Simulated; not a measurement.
# From PBE to G0W0: MgI2/MgI2 (1T bilayer), part 2 of 2

How far does one-shot GW move the PBE gap of MgI2/MgI2 (1T bilayer)?

PBE, then G0W0 on it, plane waves, PAW. Known limits of the many-body steps: not at the basis limit; coarse mesh for a sheet; no spin-orbit coupling.

So far. Step 3 (Bands along the symmetry lines): The gap is indirect, with the least direct gap 0.41 eV higher.

## 4. G0W0 on the 3×3×1 mesh

Now the one-shot GW correction: screening in the RPA, then the self-energy of the levels asked for.

This step: G0W0 on PBE, plane waves, PAW.

File input.yaml:

```yaml
crystal:
  lattice:
    - [4.1287607801, 0.0, 0.0]
    - [-2.06438039, 3.5756117217, 0.0]
    - [0.0, 0.0, 43.6]
  atoms:
    - { symbol: Mg, position: [0.0, 0.0, 0.4215036239] }
    - { symbol: I, position: [0.3333333333, 0.6666666667, 0.4599560001] }
    - { symbol: I, position: [0.6666666667, 0.3333333333, 0.3829690009] }
    - { symbol: Mg, position: [0.3333333333, 0.6666666667, 0.5785012685] }
    - { symbol: I, position: [0.0, 0.0, 0.6170309991] }
    - { symbol: I, position: [0.6666666667, 0.3333333333, 0.540040629] }
  periodic: [true, true, false]
kpoints:
  mp_grid: { grid: [3, 3, 1] }
hamiltonian:
  xc: pbe
scf:
  occupations: { method: fixed }
  convergence: { dr2_threshold: 1.0e-10 }
gw:
  n_empty_bands: 949
  ecut_chi: 75.0
  qp_bands: [v2, c2]
  qp_kpoints: band_edges
  screening: { model: contour_deformation }
```

Command:

```sh
$ dft run input.yaml --threads 4 --pin off --max-ram 17510MiB --backend cpu --events-out ev --progress --plain --runs-dir out
```

Numbers of over 12 decimals in the logs are rounded to 6 here.

Log:

```text
[...]
Crystal: 6 atoms, lattice volume = 643.660 Å³
Basis set: ecut = 420 eV, 12409 PW (Γ)
Bands: 53, of which v1, the nominal top of the filled ones, is band 44 counted from 1 (43 counted from 0)
Symmetry: 6 space group operations
[...]
k-points: 3 of 9 (time reversal used)
[...]
SCF iter   1: F=—  HF=-33905.285183 eV  |F-HF|=—  |Δ(HF+E_count)|=         —  Δρ=5.55e-4  dr2=5.10e-3  ethr=1.77e-3  ⟨swp⟩=8.3  Hψ=690  notcnv=0  defer=20
[...]
SCF iter  11: F=-33905.282278 eV  HF=-33905.282278 eV  |F-HF|=1.31e-10  |Δ(HF+E_count)|=  4.80e-10  Δρ=2.43e-8  dr2=5.26e-12  ethr=1.00e-12  ⟨swp⟩=38.0  Hψ=1181  notcnv=0
the search or the solves at the SCF's close seem to have found levels that the self-consistency loop had missed (the run counts 1). By its estimate they hold under 1e-12 electrons; where the run keeps them, the occupations were computed again with them
SCF 1 converged in 11 iterations: F = -33905.282278 eV  dr2 = 5.26e-12
[...]
G₀W₀ screening: q 1/3
[... further progress lines ...]
[...]
SCF converged after 11 iterations
Free energy (F): -33905.282278 eV
[...]
Internal energy: -33905.282278 eV  (E = F + TS)
E sigma→0 (E₀):  -33905.282278 eV
Fermi energy:    -6.294252 eV
[...]
--- Band table (eV) ---
  k-point 0: bands = [... 40 lower, -6.3486, -6.3486, -6.2943, -6.2943, -2.3511, -1.8631 (-1.8631°), -1.4074 (-1.4074°), -1.3439 (-1.3439°), ... 5 higher]
  k-point 1: bands = [... 40 lower, -7.0504, -6.7688, -6.7286, -6.6126, -2.3106, -2.1901, -0.9642, -0.7440, ... 5 higher]
  k-point 2: bands = [... 40 lower, -7.3210, -7.1424, -7.1329, -6.9626, -1.9587, -1.9035, -0.2476, 0.0283, ... 5 higher]
  ° read free of the cell's end (the report's vacuum.weakly_bound_levels)
--- G₀W₀: contour deformation, 6 samples at zero and on the imaginary axis and 1 off it, 9 q-points, 949 empty bands' worth ---
  eigenvalues of the whole cell's RPA ε∞ on this k-mesh (on a slab, of 1 + 4πα/V) = 1.2286, 2.3194, 2.3194; static W/v taken at q = 0 is 0.515973
  gw.qp_kpoints: band_edges: 3 of 3 stored k-points solved, in 1 pass; an edge of the gap read off the rows below is read off those points alone
    ik  band        ε_KS         Σx   Σc(E_QP)       V_xc       Z   E_QP_lin       E_QP  E_QP is
     0    43     -6.2943   -17.9449     1.7681   -15.0787  0.7866    -7.4111    -7.3923  root
     0    44     -6.2943   -17.9449     1.7681   -15.0787  0.7866    -7.4111    -7.3923  root
     0    45     -2.3511    -6.7902    -3.4087   -10.8558  0.8177    -1.6888    -1.6943  root
     0    46     -1.8631    -6.7380    -3.4530   -10.9549  0.8136    -1.0910    -1.0993  root
     1    43     -6.7286   -17.5249     1.8436   -14.5343  0.7828    -7.8978    -7.8755  root
     1    44     -6.6126   -17.6281     1.8106   -14.7039  0.7846    -7.7463    -7.7262  root
     1    45     -2.3106    -6.4259    -3.4771   -10.5927  0.8061    -1.6146    -1.6209  root
     1    46     -2.1901    -6.3068    -3.5081   -10.5162  0.8055    -1.4822    -1.4889  root
     2    43     -7.1329   -16.9568     1.8604   -13.9760  0.7822    -8.2743    -8.2532  root
     2    44     -6.9626   -17.1378     1.8057   -14.2231  0.7836    -8.0920    -8.0715  root
     2    45     -1.9587    -6.7923    -3.4126   -10.8967  0.8053    -1.2605    -1.2669  root
     2    46     -1.9035    -7.0071    -3.4365   -11.1626  0.8041    -1.1775    -1.1845  root
```

It took 12 min on 4 threads of Arm Neoverse V1, shared host; peak memory 13 GiB; 45 min of CPU time.

This step gave:

| Quantity | Value |
| --- | --- |
| bands summed | 993 |
| plane waves in the screening matrix | 895 |
| q-points in the mesh | 9 |
| G0W0 gap on the mesh | 5.698 eV |
| k of the valence top | 0, 0, 0 |
| k of the conduction bottom | 0, 0, 0 |
| starting gap on the mesh | 3.943 eV |
| Z at the valence top | 0.7866 |
| Z at the conduction bottom | 0.8177 |
| least direct G0W0 gap on the computed points | 5.698 eV |

The gap on the mesh goes from 3.94 eV to 5.70 eV, a correction of +1.75 eV. Between the two edge states, bare exchange in place of the xc potential would open the gap by 6.93 eV, and correlation takes back 5.18 eV. The start differs from the 3.54 eV found before because this mesh misses an edge.

Limits: finite bands, cutoff and mesh; coarse mesh for a sheet; no spin-orbit coupling. v1 is the top filled band, c1 the lowest empty one. Levels before and after the correction, in eV, zero at the valence-band top of each column:

```tsv
	conduction bottom	valence top
Kohn-Sham	3.94	0.00
G0W0	5.70	0.00
```

```tsv
	level	occupation	energy (eV)
Kohn-Sham	Γ v2-v1	2	0.000
Kohn-Sham	Γ c1	0	3.943
Kohn-Sham	Γ c2	0	4.431
G0W0	Γ v2-v1	2	0.000
G0W0	Γ c1	0	5.698
G0W0	Γ c2	0	6.293
```

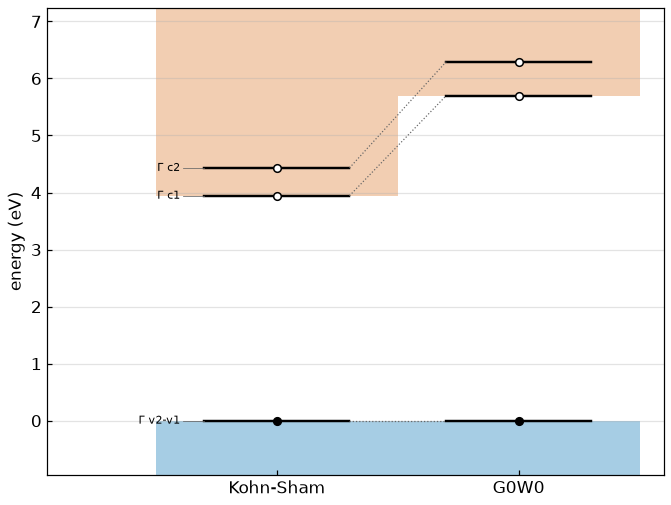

Levels before and after the correction. Shaded: valence and conduction bands. Filled marks are occupied levels, open marks empty ones.

The parts of the quasiparticle energy at the two band edges (eV; QP = start + Σx + Σc − Vxc):

```tsv
run	edge	start	Σx	Σc	Vxc	Z	QP
G0W0	valence top	-6.29	-17.94	1.77	-15.08	0.79	-7.39
G0W0	conduction bottom	-2.35	-6.79	-3.41	-10.86	0.82	-1.69
```

## 5. Spin-orbit coupling

The many-body steps leave out spin-orbit coupling, so its effect is taken from a two-component run, with twice the bands.

This step: DFT, PBE with spin-orbit coupling, plane waves, PAW.

input.yaml, the sections that differ from step 4:

```yaml
kpoints:
  mp_grid: { grid: [6, 6, 1] }
  band_path:
    path: [[0.0, 0.0, 0.0], [0.5, 0.0, 0.0], [0.3333333333, 0.3333333333, 0.0]]
    npoints: 1
scf:
  occupations: { method: fixed }
  n_extra_bands: 12
magnetization:
  noncollinear: true
  spin_orbit: true
output:
  eigenvalues: true
  forces: true
  stress: true
  write_density: true
  write_potential: true
  elf: true
  volumetric_format: npy
# crystal, hamiltonian: as in step 4
# gw: removed
```

Log:

```text
[...]
non-collinear run that drives no moment, with spin-orbit: no starting moment large enough to seed its density (crystal.atoms[].spin), no starting occupations that ask for one, no magnetisation constraint and no magnetic field, so the semilocal B_xc is pinned to zero
Crystal: 6 atoms, lattice volume = 643.660 Å³
Basis set: ecut = 420 eV, 12409 PW (Γ), exchange–correlation on 60×60×600 points (8 copies of the dense FFT grid, shifted against one another)
Bands: 100, of which v1, the nominal top of the filled ones, is band 88 counted from 1 (87 counted from 0)
Symmetry: 6 space group operations + 6 with time reversal
[...]
k-points: 7 of 36 (time reversal used)
Projection manifold: j_resolved (fully-relativistic pseudo-atomic orbitals)
[...]
SCF iter   1: F=—  HF=-33918.050491 eV  |F-HF|=—  |Δ(HF+E_count)|=         —  Δρ=9.38e-3  dr2=1.06e0  dr2_m=0.00e0 (ungated)  ethr=1.23e-3  |M|=0.00e0 ∫|m|=0.00e0 μB  |m|>n=0.0e0 m-floor=0.0e0 τ_xc=0.0e0  β_m=0.30  ⟨swp⟩=2.0  Hψ=3910  notcnv=0  defer=56
[...]
spin=Noncollinear: Resta preconditioning applied to the charge; magnetization (m_x, m_y, m_z) channels mix plain (no charge-response kernel on spin).
SCF iter   2: F=—  HF=-33917.852706 eV  |F-HF|=—  |Δ(HF+E_count)|=   1.98e-1  Δρ=6.36e-3  dr2=4.04e-1  dr2_m=0.00e0 (ungated)  ethr=1.20e-3  |M|=0.00e0 ∫|m|=0.00e0 μB  |m|>n=0.0e0 m-floor=0.0e0 τ_xc=0.0e0  β_m=0.54  ⟨swp⟩=3.3  Hψ=773  notcnv=0  defer=56
[...]
site 1: m = (+0.0000, +0.0000, +0.0000) μB, |m| = 0.0000 μB  (R = 1.20 Å)
  site 2: m = (+0.0000, +0.0000, +0.0000) μB, |m| = 0.0000 μB  (R = 1.20 Å)
  site 3: m = (+0.0000, +0.0000, +0.0000) μB, |m| = 0.0000 μB  (R = 1.20 Å)
  site 4: m = (+0.0000, +0.0000, +0.0000) μB, |m| = 0.0000 μB  (R = 1.20 Å)
  site 5: m = (+0.0000, +0.0000, +0.0000) μB, |m| = 0.0000 μB  (R = 1.20 Å)
Free energy (F): -33917.787066 eV
[...]
Internal energy: -33917.787066 eV  (E = F + TS)
E sigma→0 (E₀):  -33917.787066 eV
Fermi energy:    -5.960499 eV
[...]
--- Forces (eV/Å), atoms counted from 1 ---
  atom   1  Mg     0.00000000     0.00000000    -0.02625132
  atom   2  I     -0.00000000     0.00000000     0.00491449
  atom   3  I      0.00000000    -0.00000000    -0.11419928
  atom   4  Mg     0.00000000    -0.00000000     0.02645436
  atom   5  I      0.00000000    -0.00000000     0.11402240
  atom   6  I     -0.00000000     0.00000000    -0.00494719
  max |Σ_I F_I| component: 6.53e-6 eV/Å
--- 2D stress c σ (N/m, compression-positive) ---
        2.039353      -0.000000       0.000000
       -0.000000       2.039353       0.000000
        0.000000       0.000000       0.000000
  P = ½ c Tr σ = 2.0394 N/m
--- Band table (eV; the first three rows and the last of 7) ---
  k-point 0: bands = [... 84 lower, -6.0173, -6.0173, -5.9605, -5.9605, -2.3583, -2.3583, -1.8694 (-1.8694°), -1.8694 (-1.8694°), ... 8 higher]
  k-point 1: bands = [... 84 lower, -6.3280, -6.3148, -6.1640, -6.1582, -1.6204 (-1.6204°), -1.6154 (-1.6154°), -1.4999 (-1.4999°), -1.4954 (-1.4954°), ... 8 higher]
  k-point 2: bands = [... 84 lower, -6.5728, -6.5603, -6.3959, -6.3911, -2.3193, -2.3079, -2.2006, -2.1878, ... 8 higher]
  k-point 6: bands = [... 84 lower, -7.0503, -7.0267, -6.9576, -6.9091, -1.9740, -1.9734, -1.9141, -1.9036, ... 8 higher]
  ° read free of the cell's end (the report's vacuum.weakly_bound_levels)
[key lines of the parts left out:]
SCF converged after 9 iterations
Magnetization: |M| = 0.0000 μB,  M = (+0.0000, +0.0000, +0.0000) μB
```

Elapsed: 94 s, on 4 threads; peak memory 4.1 GiB; 6.2 min of CPU time.

Numbers from this step:

```
gap                             : 3.189 eV
valence top at                  : Γ
conduction bottom at            : M
least direct gap                : 3.602 eV
cell height                     : 43.60 Å
thickness between outer atoms   : 10.21 Å
ionisation potential (top face) : 5.957 eV
electron affinity (top face)    : 2.768 eV
```

The gap stands −0.36 eV against PBE.

With spin-orbit coupling the PBE gap goes from 3.545 eV to 3.189 eV, a change of −0.356 eV, read at the same corners and edge points and on the mesh. Added to the G0W0 gap, 5.698 eV, it gives 5.342 eV.

## 6. What came out

```yaml
pbe_gap: 3.54 eV, indirect
g0w0_gap_on_the_mesh: 5.70 eV, from k = Γ to k = Γ
with_the_spin_orbit_change: 5.34 eV
gw_settings: 3×3×1 mesh, 949 empty bands, screening to 75 eV
known_limits: not at the basis limit; coarse mesh for a sheet
```

The starting gap on the GW mesh lies 0.40 eV above that of the first step, which used other files or more points, so the gap over the zone is lower by roughly that much. The correction moves the gap on the mesh from 3.94 eV to 5.70 eV (+1.75 eV): the valence edge shifts by −1.10 eV and the conduction edge by +0.66 eV on the run's own scale; in a sheet such absolute shifts are far from their band limit. Z is 0.79 and 0.82 at the edges, as usual for well-defined quasiparticles. The GW step took 12 min, about 33 times the 22 s of the PBE step. The run is at finite bands, cutoff and mesh; with a second rung (427 bands and 41 eV gave 5.51 eV, 993 bands and 75 eV 5.70 eV), a line in one over the bands estimates the limit at 5.84 eV on this mesh. The mesh in the plane is coarse for a sheet; gap and any exciton binding can still move on denser ones.

[Paths, hosts, dates, memory and timing lines, banners, echoed tables and standing remarks are left out of the program output.]

[Logs are printed without paths, hosts, clocks, repeated set-up lines and the standing remarks that a program may print on its own settings, such as how far it seeks lower states.]

[Runs of the session that timed out or met a known fault of the program may be left out.]

[Cells called generated may have been cut or substituted from an entry of the Crystallography Open Database or the Materials Project.]

[Hosts, paths, dates, database ids (printed as entryN), source tags and the programs' standing remarks are cut or masked in the printed files.]
